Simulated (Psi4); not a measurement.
Field calculation of AlNH6

- system: AlNH6
- method: MP3/DZVP, RHF, in an applied electric field (Psi4 1.11)

The geometry comes from this level: PBE0-D4/def2-TZVP.

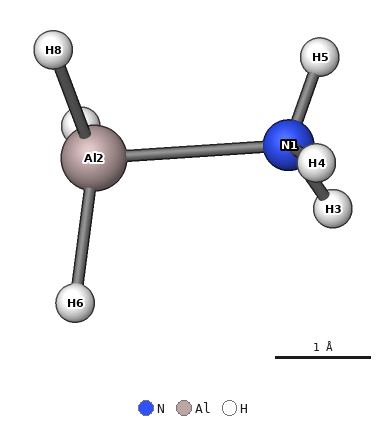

Figure 1. The structure as given in the input (ball-and-stick view, seen at a tilt; atoms are numbered from 1 in the order of the input). Sticks mark near contacts.

### The input (job.dat)
```
memory 1600 MB

molecule m {
  0 1
  N
  Al 1 2.060813
  H 1 1.014895 2 111.01322
  H 1 1.014812 3 107.88481 2 121.84691
  H 1 1.01487 4 107.88666 3 -116.30458
  H 2 1.603192 1 99.25593 4 -59.9966
  H 2 1.603105 6 117.46523 1 105.57433
  H 2 1.60321 7 117.46245 6 -148.85086
  symmetry c1
  no_reorient
  no_com
}

set reference rhf
set scf_type pk
set mp_type conv
set perturb_h true
set perturb_with dipole
set perturb_dipole [0.0, 0.0, 0.001]

energy("mp3/DZVP")
print_variables()
```

Run on 1 thread of Intel Xeon (Granite Rapids), 64 GiB of memory available, shared host.

Command:
```bash
psi4 job.dat job.out -n 1
```

### What the program printed
```
Psi4 1.11 release

   => Loading Basis Set <=

    Name: DZVP
    Role: ORBITAL
    Keyword: BASIS

         ---------------------------------------------------------
                                   SCF
                              RHF Reference
                        1 Threads,   1525 MiB Core
         ---------------------------------------------------------

  ==> Geometry <==

    Molecular point group: c1
    Full point group: C1

    Geometry (in Angstrom), charge = 0, multiplicity = 1:

       Center              X                  Y                   Z               Mass
    ------------   -----------------  -----------------  -----------------  -----------------
         N            0.000001866963    -0.000000806155    -1.307936876868    14.003074004430
         AL           0.000001866963    -0.000000806155     0.752876123132    26.981538530000
         H            0.000001866963     0.947401356807    -1.671861323202     1.007825032230
         H           -0.820383820924    -0.473659174624    -1.671885318867     1.007825032230
         H            0.820482619177    -0.473598764402    -1.671911362360     1.007825032230
         H           -1.370378788839     0.791066262884     1.010741086535     1.007825032230
         H            1.370217747050     0.791128993726     1.010883337609     1.007825032230
         H           -0.000015546080    -1.582305890983     1.010932168062     1.007825032230

  Running in c1 symmetry.

  Rotational constants: A =      1.63936  B =      0.30140  C =      0.30140 [cm^-1]
  Rotational constants: A =  49146.66841  B =   9035.76434  C =   9035.75148 [MHz]
  Nuclear repulsion =   62.103959810481754

  Charge       = 0
  Multiplicity = 1
  Electrons    = 26
  Nalpha       = 13
  Nbeta        = 13

  ==> Algorithm <==

  SCF Algorithm Type is PK.
  DIIS enabled.
  MOM disabled.
  Fractional occupation disabled.
  Guess Type is SAD.
  Energy threshold   = 1.00e-08
  Density threshold  = 1.00e-08
  Integral threshold = 1.00e-12

  ==> Primary Basis <==

  Basis Set: DZVP
    Blend: DZVP
    Number of shells: 26
    Number of basis functions: 44
    Number of Cartesian functions: 46
    Spherical Harmonics?: true
    Max angular momentum: 2

  ==> Integral Setup <==

  Using in-core PK algorithm.
   Calculation information:
      Number of atoms:                   8
      Number of AO shells:              26
      Number of primitives:             66
      Number of atomic orbitals:        46
      Number of basis functions:        44

      Integral cutoff                 1.00e-12
      Number of threads:                 1

  Performing in-core PK
  Using 981090 doubles for integral storage.
  We computed 61373 shell quartets total.
  Whereas there are 61776 unique shell quartets.

  ==> DiskJK: Disk-Based J/K Matrices <==

    J tasked:                  Yes
    K tasked:                  Yes
    wK tasked:                  No
    Memory [MiB]:             1144
    Schwarz Cutoff:          1E-12

  Perturbing V by 0.001000 mu(z).
  Minimum eigenvalue in the overlap matrix is 1.9997375805E-02.
  Reciprocal condition number of the overlap matrix is 4.1135026960E-03.
    Using symmetric orthogonalization.

  ==> Pre-Iterations <==

  SCF Guess: Superposition of Atomic Densities via on-the-fly atomic UHF (no occupation information).

   -------------------------
    Irrep   Nso     Nmo
   -------------------------
     A         44      44
   -------------------------
    Total      44      44
   -------------------------

  ==> Iterations <==

                        Total Energy        Delta E     RMS |[F,P]|

   @RHF iter SAD:  -299.00363418308530   -2.99004e+02   0.00000e+00
   @RHF iter   1:  -299.74481475621599   -7.41181e-01   7.55692e-03 DIIS/ADIIS
   @RHF iter   2:  -299.79924593005069   -5.44312e-02   3.47191e-03 DIIS/ADIIS
   @RHF iter   3:  -299.80973986927188   -1.04939e-02   7.34248e-04 DIIS/ADIIS
   @RHF iter   4:  -299.81055068504332   -8.10816e-04   1.33110e-04 DIIS/ADIIS
   @RHF iter   5:  -299.81058106546254   -3.03804e-05   2.89279e-05 DIIS
   @RHF iter   6:  -299.81058332519297   -2.25973e-06   3.90002e-06 DIIS
   @RHF iter   7:  -299.81058336982721   -4.46342e-08   5.83512e-07 DIIS
   @RHF iter   8:  -299.81058337072091   -8.93692e-10   6.71479e-08 DIIS
   @RHF iter   9:  -299.81058337073154   -1.06297e-11   9.85179e-09 DIIS
  Energy and wave function converged.

  ==> Post-Iterations <==

    Orbital Energies [Eh]
    ---------------------

    Doubly Occupied:

       1A    -58.443354     2A    -15.619905     3A     -4.849079
       4A     -3.173522     5A     -3.171197     6A     -3.171196
       7A     -1.243933     8A     -0.728688     9A     -0.728650
      10A     -0.618598    11A     -0.478263    12A     -0.389040
      13A     -0.389022

    Virtual:

      14A      0.083016    15A      0.135504    16A      0.135506
      17A      0.193727    18A      0.256454    19A      0.256475
      20A      0.302180    21A      0.341718    22A      0.341740
      23A      0.348587    24A      0.374654    25A      0.556500
      26A      0.556512    27A      0.624313    28A      0.755999
      29A      0.756002    30A      0.791471    31A      0.791488
      32A      0.883833    33A      1.049593    34A      1.049661
      35A      1.162562    36A      1.339948    37A      1.369162
      38A      1.369181    39A      1.624904    40A      1.686956
      41A      1.686974    42A      2.134357    43A      2.413292
      44A      2.413340

    Final Occupation by Irrep:
              A
    DOCC [    13 ]
    NA   [    13 ]
    NB   [    13 ]

  @RHF Final Energy:  -299.81058337073154

   => Energetics <=

    Nuclear Repulsion Energy =             62.1039598104817543
    One-Electron Energy =                -537.8201906098240670
    Two-Electron Energy =                 175.9056474286108198
    Total Energy =                       -299.8105833707314787

Computation Completed

Properties will be evaluated at   0.000000,   0.000000,   0.000000 [a0]

Properties computed using the SCF density matrix

 Multipole Moments:

 ------------------------------------------------------------------------------------
     Multipole            Electronic (a.u.)      Nuclear  (a.u.)        Total (a.u.)
 ------------------------------------------------------------------------------------

 L = 1.  Multiply by 2.5417464519 to convert [e a0] to [Debye]
 Dipole X            :          0.0002894           -0.0000729            0.0002165
 Dipole Y            :          0.0001255            0.0000315            0.0001570
 Dipole Z            :          0.3099533           -2.5535301           -2.2435769
 Magnitude           :                                                    2.2435769

 ------------------------------------------------------------------------------------

	total time  =          2 seconds =       0.03 minutes
 MINTS: Wrapper to libmints.

   Calculation information:
      Number of threads:                 1
      Number of atoms:                   8
      Number of AO shells:              26
      Number of SO shells:              26
      Number of primitives:             66
      Number of atomic orbitals:        46
      Number of basis functions:        44

      Number of irreps:                  1
      Integral cutoff                 1.00e-12
      Number of functions per irrep: [  44 ]

 OEINTS: Overlap, kinetic, potential, dipole, and quadrupole integrals
         stored in file 35.

      Computing two-electron integrals...done
      Computed 364012 non-zero two-electron integrals.
        Stored in file 33.

  Module OCC Options:
  ----------------------------------------------------------------------------
  ACTIVE                        => (empty)
  BASIS_RELATIVISTIC            => (empty)
  BENCH                         => (empty)
  CACHELEVEL                    => (empty)
  CCL_ENERGY                    => (empty)
  CC_MAXITER                    => (empty)
  CC_TYPE                       => (empty)
  CEPA_OS_SCALE                 => (empty)
  CEPA_SOS_SCALE                => (empty)
  CEPA_SS_SCALE                 => (empty)
  CEPA_TYPE                     => (empty)
  CI_TYPE                       => (empty)
  CUBEPROP_BASIS_FUNCTIONS      => (empty)
  CUBEPROP_FILEPATH             => (empty)
  CUBEPROP_ISOCONTOUR_THRESHOLD => (empty)
  CUBEPROP_ORBITALS             => (empty)
  CUBEPROP_TASKS                => (empty)
  CUBIC_BASIS_TOLERANCE         => (empty)
  CUBIC_BLOCK_MAX_POINTS        => (empty)
  CUBIC_GRID_OVERAGE            => (empty)
  CUBIC_GRID_SPACING            => (empty)
  CUTOFF                        => (empty)
  DDX                           => (empty)
  DEBUG                         => (empty)
  DERTYPE                       => (empty)
  DF_BASIS_CC                   => (empty)
  DIE_IF_NOT_CONVERGED          => (empty)
  DIIS_MAX_VECS                 => (empty)
  DIIS_MIN_VECS                 => (empty)
  DKH_ORDER                     => (empty)
  DOCC                          => (empty)
  DO_DIIS                       => (empty)
  DO_LEVEL_SHIFT                => (empty)
  DO_SCS                        => (empty)
  DO_SOS                        => (empty)
  E3_SCALE                      => (empty)
  EA_POLES                      => (empty)
  EKT_EA                        => (empty)
  EKT_IP                        => (empty)
  EP_EA_POLES                   => (empty)
  EP_IP_POLES                   => (empty)
  EP_MAXITER                    => (empty)
  EXTERNAL_POTENTIAL_SYMMETRY   => (empty)
  E_CONVERGENCE                 => 1e-06           !
  FREEZE_CORE                   => (empty)
  FREEZE_CORE_POLICY            => (empty)
  FROZEN_DOCC                   => (empty)
  FROZEN_UOCC                   => (empty)
  INTEGRAL_PACKAGE              => (empty)
  IP_POLES                      => (empty)
  LEVEL_SHIFT                   => (empty)
  LITERAL_CFOUR                 => (empty)
  LS_THC_BASIS_TOLERANCE        => (empty)
  LS_THC_DF                     => (empty)
  LS_THC_PRUNING_SCHEME         => (empty)
  LS_THC_RADIAL_POINTS          => (empty)
  LS_THC_SPHERICAL_POINTS       => (empty)
  LS_THC_S_EPSILON              => (empty)
  LS_THC_WEIGHTS_TOLERANCE      => (empty)
  MAT_NUM_COLUMN_PRINT          => (empty)
  MAX_MOGRAD_CONVERGENCE        => (empty)
  MAX_RADIAL_MOMENT             => (empty)
  MBIS_D_CONVERGENCE            => (empty)
  MBIS_MAXITER                  => (empty)
  MBIS_PRUNING_SCHEME           => (empty)
  MBIS_RADIAL_POINTS            => (empty)
  MBIS_SPHERICAL_POINTS         => (empty)
  MOGRAD_DAMPING                => (empty)
  MOLDEN_WITH_VIRTUAL           => (empty)
  MO_MAXITER                    => (empty)
  MO_READ                       => (empty)
  MO_STEP_MAX                   => (empty)
  MO_WRITE                      => (empty)
  MP2_OS_SCALE                  => (empty)
  MP2_SOS_SCALE                 => (empty)
  MP2_SOS_SCALE2                => (empty)
  MP2_SS_SCALE                  => (empty)
  MP2_TYPE                      => (empty)
  MP_TYPE                       => CONV            !
  NAT_ORBS                      => (empty)
  NUM_FROZEN_DOCC               => (empty)
  NUM_FROZEN_UOCC               => (empty)
  NUM_GPUS                      => (empty)
  OCC_ORBS_PRINT                => (empty)
  OEPROP                        => (empty)
  OPT_METHOD                    => (empty)
  ORBITAL_OPTIMIZER_PACKAGE     => (empty)
  ORB_OPT                       => FALSE           !
  ORB_RESP_SOLVER               => (empty)
  ORTH_TYPE                     => (empty)
  OS_SCALE                      => (empty)
  PARENT_SYMMETRY               => (empty)
  PCG_BETA_TYPE                 => (empty)
  PCG_CONVERGENCE               => (empty)
  PCG_MAXITER                   => (empty)
  PCM                           => (empty)
  PE                            => (empty)
  PRINT                         => (empty)
  PRINT_NOONS                   => (empty)
  PROPERTIES                    => (empty)
  PROPERTIES_ORIGIN             => (empty)
  PUREAM                        => (empty)
  QC_MODULE                     => (empty)
  RAS1                          => (empty)
  RAS2                          => (empty)
  RAS3                          => (empty)
  RAS4                          => (empty)
  RELATIVISTIC                  => (empty)
  RELAXED                       => (empty)
  REMP_A                        => (empty)
  RESTRICTED_DOCC               => (empty)
  RESTRICTED_UOCC               => (empty)
  RMS_MOGRAD_CONVERGENCE        => (empty)
  R_CONVERGENCE                 => (empty)
  SCF_TYPE                      => PK              !
  SCREENING                     => (empty)
  SCS_TYPE                      => (empty)
  SOCC                          => (empty)
  SOS_TYPE                      => (empty)
  SPIN_SCALE_TYPE               => NONE            !
  SS_SCALE                      => (empty)
  SYMMETRIZE                    => (empty)
  TPDM_ABCD_TYPE                => (empty)
  WFN                           => (empty)
  WFN_TYPE                      => OMP3            !
  WRITER_FILE_LABEL             => (empty)
  ZORA_BASIS_TOLERANCE          => (empty)
  ZORA_NR_DEBUG                 => (empty)
  ZORA_PRUNING_SCHEME           => (empty)
  ZORA_RADIAL_POINTS            => (empty)
  ZORA_SPHERICAL_POINTS         => (empty)

 ==============================================================================
 ==============================================================================
 ==============================================================================

                             MP3

 ==============================================================================
 ==============================================================================
 ==============================================================================

	MO spaces per irreps...

	IRREP   FC    OCC   VIR  FV
	==============================
	   A     0    13    31    0
	==============================

	Computing MP2 energy using SCF MOs (Canonical MP2)...
	==============================================================================
	Nuclear Repulsion Energy (a.u.)    :    62.10395981048175
	SCF Energy (a.u.)                  :  -299.81058337073154
	REF Energy (a.u.)                  :  -299.81058337073154
	Alpha-Alpha Contribution (a.u.)    :    -0.02445765159329
	Alpha-Beta Contribution (a.u.)     :    -0.18614524959339
	Beta-Beta Contribution (a.u.)      :    -0.02445765159329
	Scaled_SS Correlation Energy (a.u.):    -0.01630510106220
	Scaled_OS Correlation Energy (a.u.):    -0.22337429951207
	SCS-MP2 Total Energy (a.u.)        :  -300.05026277130582
	SOS-MP2 Total Energy (a.u.)        :  -300.05257219520297
	SCSN-MP2 Total Energy (a.u.)       :  -299.89667430433991
	SCS-MP2-VDW Total Energy (a.u.)    :  -300.07330694180433
	SOS-PI-MP2 Total Energy (a.u.)     :  -300.07118672016230
	MP2 Correlation Energy (a.u.)      :    -0.23506055277998
	MP2 Total Energy (a.u.)            :  -300.04564392351153
	==============================================================================

	Computing MP3 energy using SCF MOs (Canonical MP3)...
	==============================================================================
	Nuclear Repulsion Energy (a.u.)    :    62.10395981048175
	SCF Energy (a.u.)                  :  -299.81058337073154
	REF Energy (a.u.)                  :  -299.81058337073154
	Alpha-Alpha Contribution (a.u.)    :    -0.02348927394667
	Alpha-Beta Contribution (a.u.)     :    -0.21124261076513
	Beta-Beta Contribution (a.u.)      :    -0.02348927394667
	MP2.5 Correlation Energy (a.u.)    :    -0.24664085571922
	MP2.5 Total Energy (a.u.)          :  -300.05722422645078
	SCS-MP3 Total Energy (a.u.)        :  -300.05605292277545
	3rd Order Energy (a.u.)            :    -0.02316060587845
	MP3 Correlation Energy (a.u.)      :    -0.25822115865847
	MP3 Total Energy (a.u.)            :  -300.06880452938998
	==============================================================================

	total time  =          0 seconds =       0.00 minutes

  Variable Map:
  ----------------------------------------------------------------------------
  "CURRENT CORRELATION ENERGY"             =>      -0.258221158658
  "CURRENT ENERGY"                         =>    -300.068804529390
  "CURRENT REFERENCE ENERGY"               =>    -299.810583370732
  "DD SOLVATION ENERGY"                    =>       0.000000000000
  "HF KINETIC ENERGY"                      =>     298.474601639411
  "HF POTENTIAL ENERGY"                    =>    -598.285185010142
  "HF TOTAL ENERGY"                        =>    -299.810583370731
  "HF VIRIAL RATIO"                        =>       2.004476031542
  "MP2 CORRELATION ENERGY"                 =>      -0.235060552780
  "MP2 DOUBLES ENERGY"                     =>      -0.235060552780
  "MP2 OPPOSITE-SPIN CORRELATION ENERGY"   =>      -0.186145249593
  "MP2 SAME-SPIN CORRELATION ENERGY"       =>      -0.048915303187
  "MP2 SINGLES ENERGY"                     =>       0.000000000000
  "MP2 TOTAL ENERGY"                       =>    -300.045643923512
  "MP2.5 CORRELATION ENERGY"               =>      -0.246640855719
  "MP2.5 DOUBLES ENERGY"                   =>      -0.246640855719
  "MP2.5 OPPOSITE-SPIN CORRELATION ENERGY" =>      -0.198693930179
  "MP2.5 SAME-SPIN CORRELATION ENERGY"     =>      -0.047946925540
  "MP2.5 SINGLES ENERGY"                   =>       0.000000000000
  "MP2.5 TOTAL ENERGY"                     =>    -300.057224226451
  "MP3 CORRELATION ENERGY"                 =>      -0.258221158658
  "MP3 DOUBLES ENERGY"                     =>      -0.258221158658
  "MP3 OPPOSITE-SPIN CORRELATION ENERGY"   =>      -0.211242610765
  "MP3 SAME-SPIN CORRELATION ENERGY"       =>      -0.046978547893
  "MP3 SINGLES ENERGY"                     =>       0.000000000000
  "MP3 TOTAL ENERGY"                       =>    -300.068804529390
  "NUCLEAR REPULSION ENERGY"               =>      62.103959810482
  "ONE-ELECTRON ENERGY"                    =>    -537.820190609824
  "PCM POLARIZATION ENERGY"                =>       0.000000000000
  "PE ENERGY"                              =>       0.000000000000
  "SCF ITERATION ENERGY"                   =>    -299.810583370732
  "SCF ITERATIONS"                         =>       9.000000000000
  "SCF TOTAL ENERGY"                       =>    -299.810583370732
  "SCS(N)-MP2 CORRELATION ENERGY"          =>      -0.086090933608
  "SCS(N)-MP2 TOTAL ENERGY"                =>    -299.896674304340
  "SCS-MP2 CORRELATION ENERGY"             =>      -0.239679400574
  "SCS-MP2 TOTAL ENERGY"                   =>    -300.050262771306
  "SCS-MP2-VDW CORRELATION ENERGY"         =>      -0.262723571073
  "SCS-MP2-VDW TOTAL ENERGY"               =>    -300.073306941804
  "SCS-MP3 CORRELATION ENERGY"             =>      -0.245469552044
  "SCS-MP3 TOTAL ENERGY"                   =>    -300.056052922775
  "SOS-MP2 CORRELATION ENERGY"             =>      -0.241988824471
  "SOS-MP2 TOTAL ENERGY"                   =>    -300.052572195203
  "SOS-PI-MP2 CORRELATION ENERGY"          =>      -0.260603349431
  "SOS-PI-MP2 TOTAL ENERGY"                =>    -300.071186720162
  "TWO-ELECTRON ENERGY"                    =>     175.905647428611

  Array Variable Map:
  ----------------------------------------------------------------------------
  "CURRENT DIPOLE"                         =>       0.000216493839 ... -2.243576869956 1 by 3
  "SCF DIPOLE"                             =>       0.000216493839 ... -2.243576869956 1 by 3
  "SCF TOTAL ENERGIES"                     =>    -299.003634183085 ... -299.810583370732 1 by 10

    Psi4 run time: 0:00:02.41
```

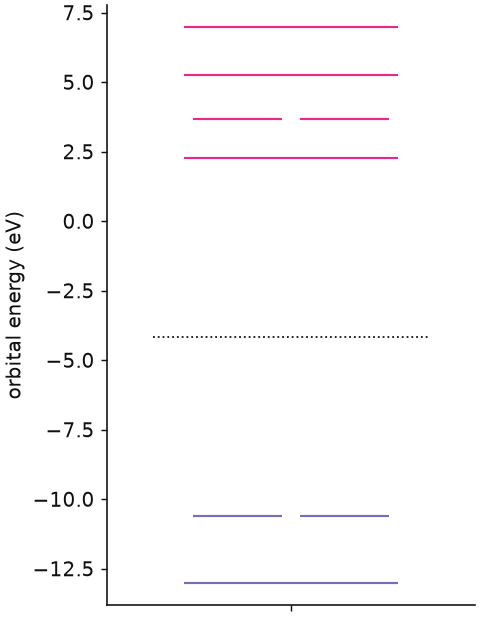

Figure 2. Orbital energies near the frontier (SCF reference); the dotted line parts filled from empty levels, and levels within 0.02 eV of each other stand side by side. Highest filled −10.59 eV, lowest empty 2.26 eV, 12.85 eV apart.

### Key numbers

| quantity | value |
| --- | --- |
| outcome | converged |
| total energy | −300.068805 hartree |
| SCF energy | −299.810583 hartree |
| MP2 energy | −300.045644 hartree |
| correlation energy | −0.258221 hartree |
| basis functions | 44 |
| HOMO of the SCF reference | −10.59 eV |
| LUMO of the SCF reference | 2.26 eV |
| wall time | 3.6 s |
| peak memory | 0.21 GiB |
